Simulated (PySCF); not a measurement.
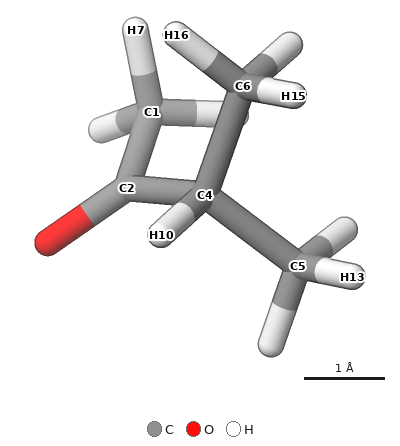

Figure 1. The structure (stick view, seen at a tilt; atoms are numbered from 1 in the order of the input).

**Energy and gradient calculation of C5H10O**

System: C5H10O, SMILES CC(=O)C(C)C.
Method: MP2/cc-pVDZ, RHF (PySCF 2.14.0).

The geometry comes from this level: PBE0-D4/def2-TZVP. Figures and captions count atoms from 1; the log counts them from 0 in places.

Input file (run.py):
```python
import pyscf.grad
from pyscf import gto, scf, mp

molecule = gto.Mole()
molecule.atom = '''
C       -0.640620      -1.190450       1.323980
C        0.627870      -0.466520       0.954210
O        1.658330      -0.667760       1.549280
C        0.578200       0.512790      -0.205710
C        0.660230      -0.264640      -1.518780
C       -0.643320       1.420990      -0.173280
H       -1.307600      -0.503460       1.853310
H       -1.180290      -1.539990       0.440930
H       -0.405240      -2.027840       1.978070
H        1.485130       1.115840      -0.105940
H        1.549310      -0.897410      -1.549440
H       -0.218190      -0.899850      -1.662840
H        0.706950       0.428270      -2.362200
H       -1.569320       0.856310      -0.309180
H       -0.586190       2.154050      -0.981280
H       -0.715250       1.969690       0.768850
'''
molecule.max_memory = 1860
molecule.verbose = 3
molecule.spin = 0
molecule.basis = 'cc-pvdz'
molecule.build()

mf = scf.RHF(molecule)
mf.conv_tol = 1e-10
mf.kernel()
if not mf.converged:
    mf = mf.newton().run(mf.mo_coeff, mf.mo_occ)

pt = mp.MP2(mf, frozen=6).run()
energy = pt.e_tot
print(f'total energy: {energy:.8f} hartree')
grad = pt.Gradients().kernel()
dip = mf.dip_moment()
pop, q = mf.mulliken_pop()
```

Hardware: 1 thread of Intel Xeon @ 2.50GHz (Skylake/Cascade Lake), 189 GiB of memory available, shared host.

Launch command:
```bash
OMP_NUM_THREADS=1 python run.py
```

The program's output:
```
converged SCF energy = -270.049372334068
E(RMP2) = -270.937574811129  E_corr = -0.888202477060528
E(SCS-RMP2) = -270.929195961172  E_corr = -0.879823627103584
total energy: -270.93757481 hartree
--------------- RMP2 gradients ---------------
         x                y                z
0 C     0.0035437435    -0.0003372038     0.0015954190
1 C     0.0165226504    -0.0046094156     0.0104557882
2 O    -0.0271421763     0.0051114643    -0.0152990002
3 C     0.0023332391     0.0010512264     0.0006337704
4 C     0.0006053725    -0.0014261784    -0.0008191974
5 C    -0.0008679540     0.0006674444     0.0002230373
6 H     0.0041445234    -0.0040748572    -0.0035040133
7 H     0.0034315935     0.0026210788     0.0053495134
8 H    -0.0018733947     0.0056393065    -0.0045391086
9 H    -0.0060013808    -0.0038459864    -0.0006666759
10 H    -0.0062794423     0.0042775798    -0.0000130432
11 H     0.0059237510     0.0041488719     0.0007199093
12 H    -0.0004103255    -0.0045064803     0.0058981884
13 H     0.0059498367     0.0039768878     0.0009372421
14 H    -0.0002906701    -0.0050224463     0.0054566556
15 H     0.0004106337    -0.0036712919    -0.0064284851
----------------------------------------------
Dipole moment(X, Y, Z, Debye): -2.59328,  0.63310, -1.67704
 ** Mulliken pop  **
pop of  0 C 1s            2.00506
pop of  0 C 2s            0.64800
pop of  0 C 3s            0.35079
pop of  0 C 2px           0.69363
pop of  0 C 2py           0.68418
pop of  0 C 2pz           0.68336
pop of  0 C 3px           0.27309
pop of  0 C 3py           0.31683
pop of  0 C 3pz           0.32173
pop of  0 C 3dxy          0.01501
pop of  0 C 3dyz          0.01255
pop of  0 C 3dz^2         0.00650
pop of  0 C 3dxz          0.01148
pop of  0 C 3dx2-y2       0.00733
pop of  1 C 1s            2.00418
pop of  1 C 2s            0.70219
pop of  1 C 3s            0.45563
pop of  1 C 2px           0.72383
pop of  1 C 2py           0.55926
pop of  1 C 2pz           0.60288
pop of  1 C 3px           0.16335
pop of  1 C 3py           0.23764
pop of  1 C 3pz           0.19150
pop of  1 C 3dxy          0.05112
pop of  1 C 3dyz          0.02637
pop of  1 C 3dz^2         0.04043
pop of  1 C 3dxz          0.04135
pop of  1 C 3dx2-y2       0.03995
pop of  2 O 1s            2.00273
pop of  2 O 2s            0.84713
pop of  2 O 3s            0.90941
pop of  2 O 2px           0.94074
pop of  2 O 2py           0.93156
pop of  2 O 2pz           0.91102
pop of  2 O 3px           0.53031
pop of  2 O 3py           0.63880
pop of  2 O 3pz           0.60001
pop of  2 O 3dxy          0.00467
pop of  2 O 3dyz          0.00130
pop of  2 O 3dz^2         0.00332
pop of  2 O 3dxz          0.00713
pop of  2 O 3dx2-y2       0.00482
pop of  3 C 1s            2.00583
pop of  3 C 2s            0.64155
pop of  3 C 3s            0.51706
pop of  3 C 2px           0.69318
pop of  3 C 2py           0.67954
pop of  3 C 2pz           0.68615
pop of  3 C 3px           0.31469
pop of  3 C 3py           0.29932
pop of  3 C 3pz           0.27409
pop of  3 C 3dxy          0.02454
pop of  3 C 3dyz          0.02930
pop of  3 C 3dz^2         0.02169
pop of  3 C 3dxz          0.01010
pop of  3 C 3dx2-y2       0.01491
pop of  4 C 1s            2.00494
pop of  4 C 2s            0.64336
pop of  4 C 3s            0.38043
pop of  4 C 2px           0.68151
pop of  4 C 2py           0.67977
pop of  4 C 2pz           0.66966
pop of  4 C 3px           0.31733
pop of  4 C 3py           0.30387
pop of  4 C 3pz           0.26607
pop of  4 C 3dxy          0.01796
pop of  4 C 3dyz          0.01830
pop of  4 C 3dz^2         0.01668
pop of  4 C 3dxz          0.00468
pop of  4 C 3dx2-y2       0.00419
pop of  5 C 1s            2.00494
pop of  5 C 2s            0.64296
pop of  5 C 3s            0.37248
pop of  5 C 2px           0.67650
pop of  5 C 2py           0.67869
pop of  5 C 2pz           0.67976
pop of  5 C 3px           0.28160
pop of  5 C 3py           0.28868
pop of  5 C 3pz           0.32278
pop of  5 C 3dxy          0.01783
pop of  5 C 3dyz          0.01718
pop of  5 C 3dz^2         0.01202
pop of  5 C 3dxz          0.00390
pop of  5 C 3dx2-y2       0.01070
pop of  6 H 1s            0.74585
pop of  6 H 2s            0.16165
pop of  6 H 2px           0.01157
pop of  6 H 2py           0.01106
pop of  6 H 2pz           0.00937
pop of  7 H 1s            0.75104
pop of  7 H 2s            0.17108
pop of  7 H 2px           0.00939
pop of  7 H 2py           0.00692
pop of  7 H 2pz           0.01538
pop of  8 H 1s            0.74629
pop of  8 H 2s            0.16100
pop of  8 H 2px           0.00520
pop of  8 H 2py           0.01478
pop of  8 H 2pz           0.01127
pop of  9 H 1s            0.76423
pop of  9 H 2s            0.16826
pop of  9 H 2px           0.01627
pop of  9 H 2py           0.00859
pop of  9 H 2pz           0.00360
pop of  10 H 1s           0.75159
pop of  10 H 2s           0.16873
pop of  10 H 2px          0.01598
pop of  10 H 2py          0.01047
pop of  10 H 2pz          0.00426
pop of  11 H 1s           0.75583
pop of  11 H 2s           0.18576
pop of  11 H 2px          0.01516
pop of  11 H 2py          0.01046
pop of  11 H 2pz          0.00481
pop of  12 H 1s           0.75338
pop of  12 H 2s           0.17692
pop of  12 H 2px          0.00543
pop of  12 H 2py          0.01100
pop of  12 H 2pz          0.01427
pop of  13 H 1s           0.75627
pop of  13 H 2s           0.18329
pop of  13 H 2px          0.01619
pop of  13 H 2py          0.00867
pop of  13 H 2pz          0.00556
pop of  14 H 1s           0.75324
pop of  14 H 2s           0.17629
pop of  14 H 2px          0.00466
pop of  14 H 2py          0.01225
pop of  14 H 2pz          0.01377
pop of  15 H 1s           0.75447
pop of  15 H 2s           0.17503
pop of  15 H 2px          0.00474
pop of  15 H 2py          0.00903
pop of  15 H 2pz          0.01678
 ** Mulliken atomic charges  **
charge of    0C =     -0.02953
charge of    1C =      0.16030
charge of    2O =     -0.33298
charge of    3C =     -0.21194
charge of    4C =     -0.00874
charge of    5C =     -0.01001
charge of    6H =      0.06051
charge of    7H =      0.04617
charge of    8H =      0.06146
charge of    9H =      0.03904
charge of   10H =      0.04897
charge of   11H =      0.02798
charge of   12H =      0.03900
charge of   13H =      0.03002
charge of   14H =      0.03979
charge of   15H =      0.03995
```

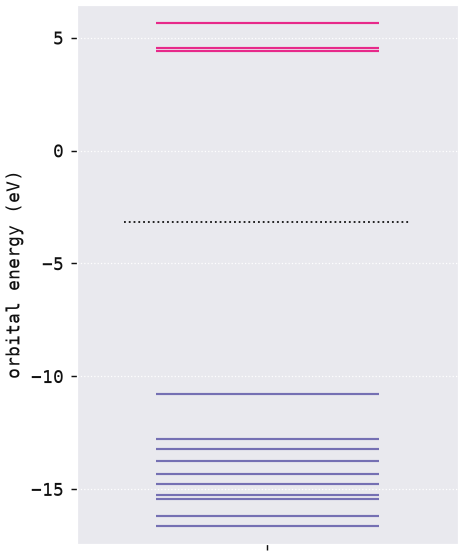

Figure 2. Orbital energies near the frontier (SCF reference); the dotted line parts filled from empty levels, and levels within 0.02 eV of each other stand side by side. Highest filled −10.78 eV, lowest empty 4.40 eV, 15.18 eV apart.

Results in brief:

- outcome: converged
- total energy: −270.937575 hartree
- SCF energy: −270.049372 hartree
- correlation energy: −0.888202 hartree
- basis functions: 134
- largest force: 1.624 eV/Å
- HOMO of the SCF reference: −10.78 eV
- LUMO of the SCF reference: 4.40 eV
- wall time: 2.2 min
- peak memory: 1.4 GiB
